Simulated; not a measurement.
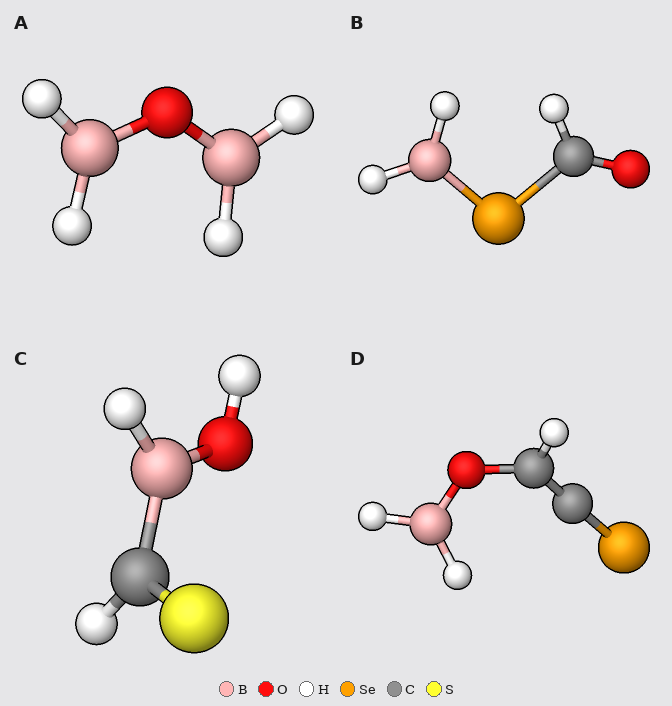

Source: calculation with the program.

Question: Match each picture to its SMILES.
(1) OBC=S
(2) BOB
(3) B[Se]C=O
(4) BOC=C=[Se]

Answer: A is (2), B is (3), C is (1), D is (4).

Timing: 4 timed runs behind this (inputs of 7 to 8 atoms) took 8.5 to 58 s of wall time each, on 2 to 4 threads of Arm Neoverse V1 or Intel Xeon Platinum 8259CL. The hosts were shared with other jobs. The program was a development build.
